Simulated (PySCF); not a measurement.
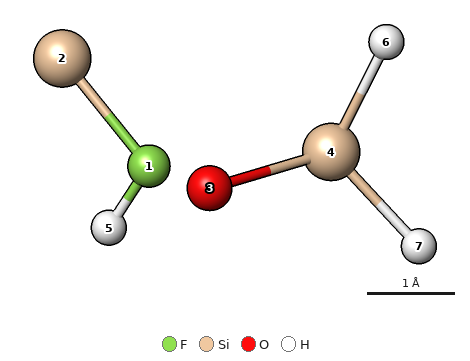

Fig. 1: The input geometry (ball-and-stick view, seen at a tilt; atoms are numbered from 1 in the order of the input). Bond lengths as drawn: F–H 0.91 Å, F–Si 1.59 Å, H–Si 1.48 Å and O–Si 1.71 Å.

**Geometry relaxation of Si$_{2}$H$_{3}$OF (part 1 of 2)**

System: Si$_{2}$H$_{3}$OF.
Method: RKS PBE-D4/def2-SVP, density fitting (PySCF 2.14.0).

**Input**
```python
import json, numpy as np
from pyscf import gto, scf, dft, mp, cc
EV, BOHR = 27.211386245988, 0.529177210903
mol = gto.M(atom="""
F -0.583406 -0.873820 -0.258146
Si -1.003695 -1.937291 0.847097
O 1.028977 -0.457154 -0.231988
Si 0.345785 1.048982 0.207218
H -0.885134 -1.203525 -1.050834
H 0.695428 1.485092 1.580402
H 0.616314 2.137326 -0.764384
""", basis="def2-svp", charge=0, spin=0, max_memory=4335, verbose=0)
def mean_field(mol, dm=None):
    mf = dft.RKS(mol, xc="pbe").density_fit()
    mf.conv_tol = 1e-9; mf.grids.level = 4
    mf.kernel(dm0=dm)
    if not mf.converged: mf = mf.newton().run(mf.mo_coeff, mf.mo_occ)
    assert mf.converged
    return mf
def d4(mol):
    from pyscf.dispersion.dftd4 import DFTD4Dispersion
    real = gto.M(atom=[(mol.atom_pure_symbol(i), mol.atom_coord(i)) for i in range(7)], unit='B', charge=mol.charge, spin=None, basis='def2-svp', verbose=0)
    r = DFTD4Dispersion(real, xc="pbe", atm=True).get_dispersion(grad=True); return r["energy"], r["gradient"]
def energy_and_gradient(mol, dm=None):
    mf = mean_field(mol, dm); e, g = d4(mol)
    return mf, (mf.e_tot + e) * EV, (mf.nuc_grad_method().kernel()[:7] + g) * EV / BOHR
out = {}
# rational-function steps on a BFGS-updated Hessian; the first Hessian (eV/A^2) comes from GFN2-xTB
H = np.load("h0.npy"); x = mol.atom_coords(unit="A").ravel(); dm = old = None; trust = 0.2; steps = []
for it in range(90):
    mol.set_geom_(x.reshape(-1, 3), unit="A"); mf, e, g = energy_and_gradient(mol, dm); g = g.ravel(); dm = mf.make_rdm1()
    print(f"relax step {it + 1}: E = {e:.6f} eV, largest force component {abs(g).max():.4f} eV/A", flush=True); steps.append([e, x.reshape(-1, 3).tolist(), (-g).reshape(-1, 3).tolist()])
    if abs(g).max() < 0.03: out['converged'] = True; break
    if old is not None:
        s, z = x - old[0], g - old[1]
        if s @ z > 1e-8: H = H + np.outer(z, z) / (s @ z) - np.outer(H @ s, H @ s) / (s @ H @ s)
        trust = max(0.03, trust / 2) if e > old[2] + 1e-4 else min(0.35, trust * 1.3)
    w, V = np.linalg.eigh(H); w = np.maximum(abs(w), 0.08); f = V.T @ g; M = np.diag(np.append(w, 0.0)); M[-1, :-1] = M[:-1, -1] = f
    dx = V @ (-f / (w - np.linalg.eigvalsh(M)[0])); big = np.linalg.norm(dx.reshape(-1, 3), axis=1).max(); dx *= min(1, trust / big)
    old = (x, g, e); x = x + dx
out.update(energy=e, forces=steps[-1][2], positions=steps[-1][1], steps=steps)
out['s2'] = mf.spin_square()[0]; out['nelec'] = mol.nelec
print(f"Total energy {out['energy']:.6f} eV, <S^2> {out['s2']:.4f}")
json.dump(out, open("out.json", "w"), default=float)
```

Launched with:
```bash
OMP_NUM_THREADS=2 python run.py
```

**What the program printed**
```
relax step 1: E = -20535.722283 eV, largest force component 7.5030 eV/A
relax step 2: E = -20538.843039 eV, largest force component 6.7386 eV/A
relax step 3: E = -20540.260934 eV, largest force component 4.5453 eV/A
relax step 4: E = -20541.224512 eV, largest force component 2.4802 eV/A
relax step 5: E = -20541.026999 eV, largest force component 11.8520 eV/A
relax step 6: E = -20542.085232 eV, largest force component 1.5025 eV/A
relax step 7: E = -20542.373768 eV, largest force component 3.2658 eV/A
relax step 8: E = -20543.628262 eV, largest force component 3.1245 eV/A
relax step 9: E = -20544.810429 eV, largest force component 3.5871 eV/A
relax step 10: E = -20545.427695 eV, largest force component 4.6958 eV/A
relax step 11: E = -20545.496100 eV, largest force component 2.5112 eV/A
relax step 12: E = -20545.457087 eV, largest force component 3.4285 eV/A
relax step 13: E = -20545.953060 eV, largest force component 1.2946 eV/A
relax step 14: E = -20545.978991 eV, largest force component 1.4355 eV/A
relax step 15: E = -20546.053018 eV, largest force component 0.4278 eV/A
relax step 16: E = -20546.057283 eV, largest force component 0.5640 eV/A
relax step 17: E = -20546.070872 eV, largest force component 0.2380 eV/A
relax step 18: E = -20546.066247 eV, largest force component 0.3886 eV/A
relax step 19: E = -20546.077099 eV, largest force component 0.3136 eV/A
relax step 20: E = -20546.077513 eV, largest force component 0.2310 eV/A
relax step 21: E = -20546.085084 eV, largest force component 0.1370 eV/A
relax step 22: E = -20546.087780 eV, largest force component 0.1913 eV/A
relax step 23: E = -20546.090776 eV, largest force component 0.1961 eV/A
relax step 24: E = -20546.095760 eV, largest force component 0.1768 eV/A
relax step 25: E = -20546.100674 eV, largest force component 0.1641 eV/A
relax step 26: E = -20546.111130 eV, largest force component 0.2744 eV/A
relax step 27: E = -20546.127736 eV, largest force component 0.3826 eV/A
relax step 28: E = -20546.049782 eV, largest force component 1.4925 eV/A
relax step 29: E = -20546.153614 eV, largest force component 0.8287 eV/A
relax step 30: E = -20546.153557 eV, largest force component 0.3833 eV/A
relax step 31: E = -20546.178855 eV, largest force component 0.4260 eV/A
relax step 32: E = -20546.187312 eV, largest force component 0.8335 eV/A
relax step 33: E = -20546.210304 eV, largest force component 0.5074 eV/A
relax step 34: E = -20546.212203 eV, largest force component 1.0967 eV/A
relax step 35: E = -20546.257970 eV, largest force component 0.3941 eV/A
relax step 36: E = -20546.271910 eV, largest force component 0.2926 eV/A
relax step 37: E = -20546.285409 eV, largest force component 0.2416 eV/A
relax step 38: E = -20546.290231 eV, largest force component 0.1803 eV/A
relax step 39: E = -20546.291956 eV, largest force component 0.0713 eV/A
relax step 40: E = -20546.292345 eV, largest force component 0.0911 eV/A
relax step 41: E = -20546.292603 eV, largest force component 0.0348 eV/A
relax step 42: E = -20546.292629 eV, largest force component 0.0361 eV/A
relax step 43: E = -20546.292838 eV, largest force component 0.0243 eV/A
```

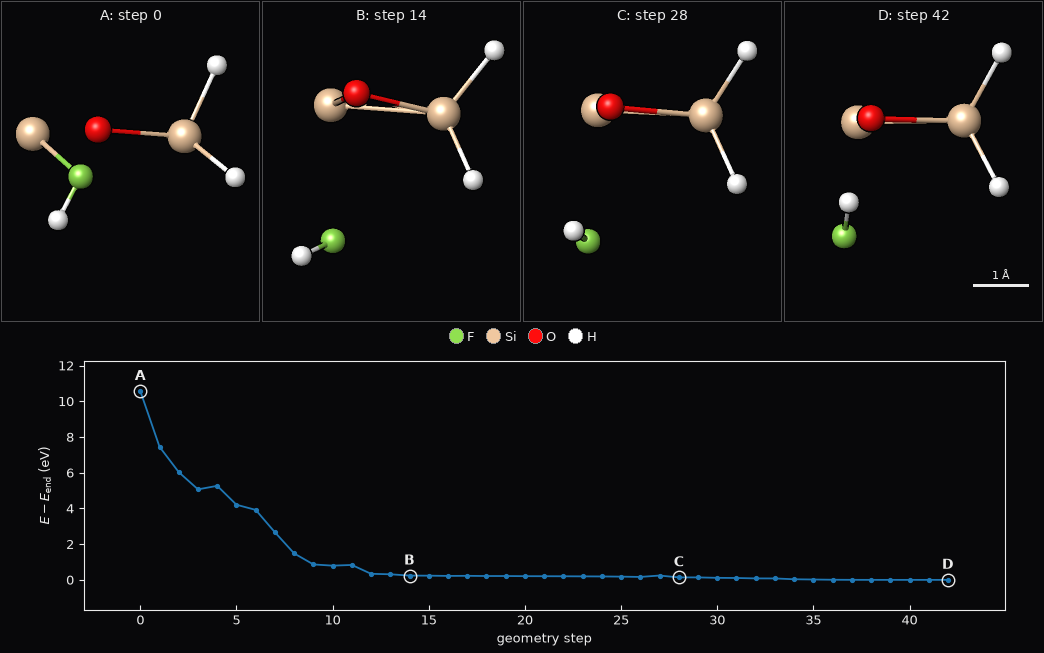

Fig. 2: Frames of the relaxation (ball-and-stick view, seen at a tilt) above the curves, on which the letters mark them (the first geometry is step 0 here and step 1 in the log).

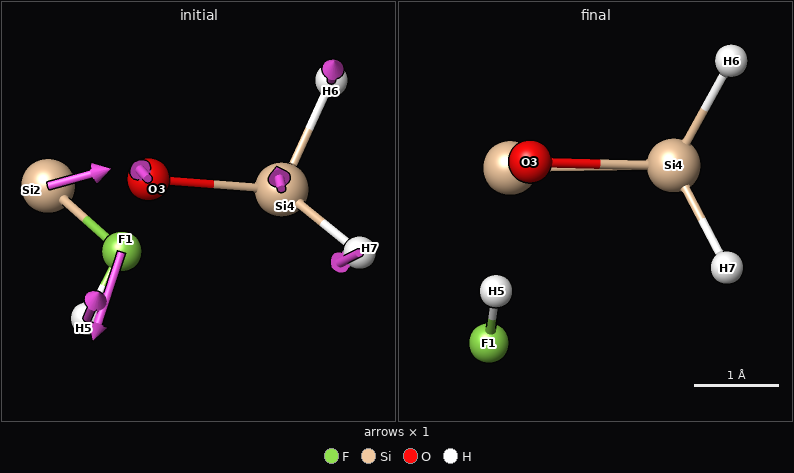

Fig. 3: Before (left) and after (right) the relaxation, at one scale (ball-and-stick view, seen at a tilt). The pink arrows give the displacements, at true length. After 42 geometry steps the energy has fallen by 10.571 eV. Largest force component: 7.5 eV/Å at the start, 0.024 eV/Å at the end. The largest move after the best rigid fit is that of F1, 1.15 Å. By element the largest moves are F 1.15 Å, Si 0.84 Å, H 0.73 Å, O 0.53 Å. Among the contacts that change: Si2–Si4 3.339 → 2.318 Å, Si2–O3 2.736 → 1.785 Å, F1–Si2 1.590 → 2.257 Å, F1–H5 0.910 → 0.994 Å. New bonds form: Si2–O3 (2.74 → 1.79 Å), Si2–Si4 (3.34 → 2.32 Å). Bonds break: F1–Si2 (1.59 → 2.26 Å). Among the angles that change: O3–Si4–H7 113.9° → 108.0°, O3–Si4–H6 113.7° → 108.9°. (Atoms are counted from 1 in the order of the input.)

```
Total energy -20546.292838 eV, <S^2> 0.0000
```

**Trajectory as extended XYZ (Å, eV, eV/Å), 43 frames, from step=1 to step=43**
```
7
Properties=species:S:1:pos:R:3:forces:R:3 step=1 energy=-20535.72228
F    -0.5834   -0.8738   -0.2581   -7.0299   0.7037  -4.5743
Si   -1.0037   -1.9373    0.8471   -2.1578  -5.0319   6.5387
O     1.0290   -0.4572   -0.2320    7.5030   5.1411   0.8783
Si    0.3458    1.0490    0.2072    2.9342  -0.2003   0.9347
H    -0.8851   -1.2035   -1.0508   -1.2990  -1.3413  -3.7083
H     0.6954    1.4851    1.5804    0.1808   0.3454   0.3776
H     0.6163    2.1373   -0.7644   -0.1309   0.3816  -0.4444
7
Properties=species:S:1:pos:R:3:forces:R:3 step=2 energy=-20538.84304
F    -0.7149   -0.8768   -0.3655   -5.6970  -0.6415  -1.6056
Si   -1.0281   -2.0261    0.9925   -0.2713  -1.1991   2.2491
O     1.0275   -0.3208   -0.1933    6.7386  -3.2009  -1.1312
Si    0.5413    1.0125    0.2285    0.0114   6.0258   2.1764
H    -0.8941   -1.2696   -1.1725   -0.3002  -1.1266  -2.1375
H     0.6968    1.5200    1.6129   -0.0713   0.2501   0.3847
H     0.5858    2.1602   -0.7730   -0.4105  -0.1085   0.0617
7
Properties=species:S:1:pos:R:3:forces:R:3 step=3 energy=-20540.26093
F    -0.9111   -0.8619   -0.5355   -2.8460  -1.6418  -2.1670
Si   -1.0356   -2.0813    1.2148    0.7441   0.9556  -0.3045
O     1.1610   -0.4757   -0.2355    0.2315   4.5359   2.1618
Si    0.6345    1.1462    0.3279    1.5015  -4.5453  -2.3139
H    -0.8977   -1.3606   -1.3828    0.2694   0.7398   1.3676
H     0.7052    1.6015    1.7115    0.1958   0.3423   0.6668
H     0.5580    2.2311   -0.7711   -0.0955  -0.3857   0.5889
7
Properties=species:S:1:pos:R:3:forces:R:3 step=4 energy=-20541.22451
F    -0.9739   -0.8764   -0.6557   -1.7588  -1.1228  -2.0848
Si   -1.0195   -1.9745    1.2475    0.7817   0.9195  -0.4909
O     1.1927   -0.4847   -0.1352    0.2501   2.4802   1.2486
Si    0.7304    1.0456    0.3148    0.2933  -1.9357   0.4600
H    -0.8360   -1.3171   -1.5229    0.0748   0.5986   1.5685
H     0.5498    1.6108    1.7666    0.3402  -0.4542  -0.8416
H     0.5710    2.1963   -0.6876    0.0183  -0.4858   0.1403
7
Properties=species:S:1:pos:R:3:forces:R:3 step=5 energy=-20541.02700
F    -1.1844   -0.8471   -0.8192   -1.3277   0.3023   0.7853
Si   -0.7740   -1.8873    1.2775    0.6476   1.1335  -0.7996
O     1.0819   -0.3055   -0.0815    3.5320 -11.8520  -3.7691
Si    0.7436    0.9732    0.3964   -3.5939  10.5823   3.2674
H    -0.9416   -1.2878   -1.5903    0.5841  -0.6282  -0.7718
H     0.7747    1.4655    1.7508    0.2315   0.4553   1.1310
H     0.5139    2.0887   -0.6061   -0.0735   0.0060   0.1565
7
Properties=species:S:1:pos:R:3:forces:R:3 step=6 energy=-20542.08523
F    -1.2070   -0.8206   -0.8461   -1.2536  -0.0470   0.2196
Si   -0.8114   -1.8729    1.2712    0.9551   1.5025  -1.0718
O     1.1023   -0.4338   -0.1476    0.4100  -0.6977   0.5915
Si    0.7249    0.9995    0.4319   -0.7513  -0.8344  -0.2597
H    -0.9629   -1.2460   -1.6397    0.4368  -0.2780  -0.1743
H     0.8059    1.4585    1.8164    0.3080   0.2532   0.6771
H     0.5623    2.1149   -0.5581   -0.1054   0.1007   0.0171
7
Properties=species:S:1:pos:R:3:forces:R:3 step=7 energy=-20542.37377
F    -1.2639   -0.7783   -0.9866    0.9967  -2.0671  -3.0836
Si   -0.8613   -1.7592    1.1823    1.3113   1.9187  -1.2695
O     1.1171   -0.4841   -0.0047    0.0088  -1.1484   0.3981
Si    0.6585    0.9592    0.5074   -1.0767  -0.8625   0.5864
H    -0.8056   -1.2644   -1.8031   -1.4369   1.8025   3.2658
H     0.7515    1.4446    1.9040    0.3280   0.1817   0.3149
H     0.6176    2.0809   -0.4711   -0.1298   0.1760  -0.2116
7
Properties=species:S:1:pos:R:3:forces:R:3 step=8 energy=-20543.62826
F    -1.3610   -0.7193   -1.1476    1.7703  -2.0995  -2.8706
Si   -0.6927   -1.5173    1.2055    1.9233   2.3785  -1.9307
O     1.1613   -0.6343    0.0654   -0.6631  -1.2335   0.6631
Si    0.5671    0.8095    0.5568   -1.4177   0.1230   1.5551
H    -0.8176   -1.2092   -1.9125   -1.8737   1.8950   3.1245
H     0.8250    1.4369    1.9576    0.3973  -0.3137  -0.6257
H     0.5320    2.0322   -0.3967   -0.1363  -0.7486   0.0832
7
Properties=species:S:1:pos:R:3:forces:R:3 step=9 energy=-20544.81043
F    -1.4710   -0.6431   -1.3423    2.6074  -2.1365  -2.7987
Si   -0.4511   -1.2678    1.1622    0.8573  -0.8870  -1.3673
O     1.1789   -0.7649    0.1793   -1.5210  -0.7820   1.0837
Si    0.4043    0.6735    0.6520    0.9339   3.5871   1.0737
H    -0.8337   -1.1288   -2.0524   -2.5091   2.0257   3.0322
H     0.9200    1.4070    2.0288   -0.0790  -0.7613  -1.1702
H     0.4666    1.9225   -0.2995   -0.2898  -1.0443   0.1486
7
Properties=species:S:1:pos:R:3:forces:R:3 step=10 energy=-20545.42769
F    -1.4183   -0.6563   -1.3526   -3.0718   2.6014   4.5820
Si   -0.2580   -1.3925    0.8982   -2.9118  -1.6841   0.7492
O     1.1041   -0.7147    0.3809    3.1786   0.4303  -1.2489
Si    0.2726    0.7845    0.7058    0.2377   1.9573   2.0367
H    -0.9974   -1.0331   -1.9929    3.1005  -2.7284  -4.6958
H     0.9504    1.3947    2.0286   -0.4022  -0.4252  -1.0339
H     0.5602    1.8160   -0.3401   -0.1299  -0.1511  -0.3899
7
Properties=species:S:1:pos:R:3:forces:R:3 step=11 energy=-20545.49610
F    -1.3115   -0.6531   -1.3332   -0.6743   0.2838   0.6771
Si   -0.5530   -1.4723    0.7833    2.5112   2.4371  -0.4483
O     1.1909   -0.6511    0.4201   -2.1496  -1.1349   0.2597
Si    0.3468    0.8270    0.7921   -0.3815  -1.8545   0.1755
H    -0.8406   -0.9934   -2.0484    0.6749  -0.4108  -0.8294
H     0.8877    1.3640    2.0618    0.1498   0.4114   0.3119
H     0.4941    1.7782   -0.3478   -0.1308   0.2673  -0.1469
7
Properties=species:S:1:pos:R:3:forces:R:3 step=12 energy=-20545.45709
F    -1.4686   -0.6533   -1.3757    3.2935  -1.9147  -3.3039
Si   -0.3192   -1.4414    0.9044   -0.5086   0.2419  -0.1628
O     1.1129   -0.6764    0.3920    0.8157  -0.5202  -0.3168
Si    0.2833    0.7939    0.8268   -0.1304   1.1116   0.4452
H    -0.7606   -1.0409   -2.1306   -3.1516   1.7986   3.4285
H     0.9586    1.4295    2.0727   -0.1446  -0.2238  -0.6044
H     0.4081    1.7883   -0.3609   -0.1749  -0.4913   0.5149
7
Properties=species:S:1:pos:R:3:forces:R:3 step=13 energy=-20545.95306
F    -1.3601   -0.6418   -1.3768    0.2796  -0.3012  -0.4099
Si   -0.3921   -1.3209    0.8939    0.0893  -0.9676  -0.3392
O     1.1934   -0.7253    0.4091   -0.6643  -0.1731   0.1958
Si    0.3341    0.7592    0.8035    0.3743   1.2946  -0.0314
H    -0.8361   -1.0080   -2.0792   -0.2197   0.2105   0.4378
H     0.8914    1.4046    2.0394    0.1942   0.1072  -0.0181
H     0.3833    1.7325   -0.3613   -0.0538  -0.1704   0.1638
7
Properties=species:S:1:pos:R:3:forces:R:3 step=14 energy=-20545.97899
F    -1.3224   -0.6686   -1.3868   -1.0215   0.6013   1.3701
Si   -0.3276   -1.4815    0.7463    0.6570   1.1203  -0.1191
O     1.1675   -0.6432    0.3492   -0.4000  -0.5270  -0.0273
Si    0.2900    0.7969    0.8612   -0.1513  -0.4575   0.6138
H    -0.8508   -1.0100   -2.0837    1.0485  -0.6802  -1.4355
H     0.9708    1.4006    2.0872   -0.0857  -0.1069  -0.2840
H     0.2868    1.8064   -0.2471   -0.0484   0.0491  -0.1181
7
Properties=species:S:1:pos:R:3:forces:R:3 step=15 energy=-20546.05302
F    -1.3684   -0.6426   -1.4351    0.3046  -0.2225  -0.4278
Si   -0.3651   -1.4298    0.7108   -0.0692   0.2096   0.0873
O     1.1540   -0.6868    0.3964    0.2389  -0.2511  -0.2610
Si    0.3119    0.7715    0.9039   -0.3081   0.0601   0.2840
H    -0.8334   -0.9436   -2.1596   -0.2311   0.1796   0.4100
H     0.9816    1.3539    2.1206    0.0566  -0.0074  -0.0318
H     0.3300    1.7782   -0.2114    0.0081   0.0314  -0.0599
```

Time and hardware: the PySCF run behind this (7 atoms in its input) took 4.9 min of wall time on 2 threads of AMD EPYC 7B13. The host was shared with other jobs, which can slow a run.
